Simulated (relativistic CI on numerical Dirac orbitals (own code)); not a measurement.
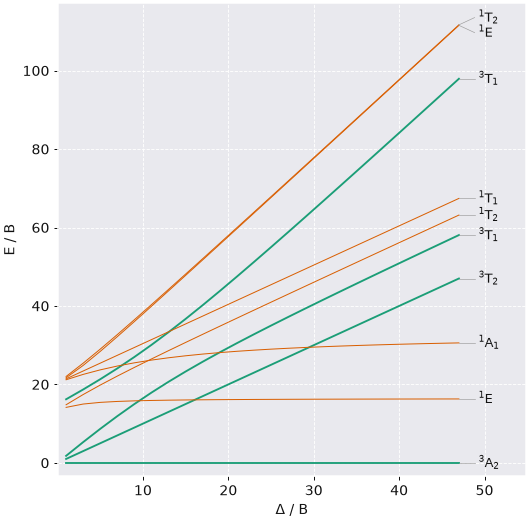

Term energies above the ground term against the cubic field splitting, with B = 380 cm⁻¹, C = 1,600 cm⁻¹. Parametric ligand-field model of a d shell (Racah B and C, crystal field, no spin-orbit coupling), computed by exact diagonalisation. Parity subscripts are left off.

Question: For which dⁿ configuration and site is this Tanabe–Sugano diagram drawn?

Answer: d⁸ in an octahedral field (d² in a tetrahedral field gives the same diagram). The ground term is ³A₂ over the whole range. At Δ/B = 23.0 the lowest spin-allowed transitions from ³A₂ go to ³T₂ at 8,740 cm⁻¹ (1140 nm), ³T₁ at 12,500 cm⁻¹ (803 nm) and ³T₁ at 19,500 cm⁻¹ (514 nm).
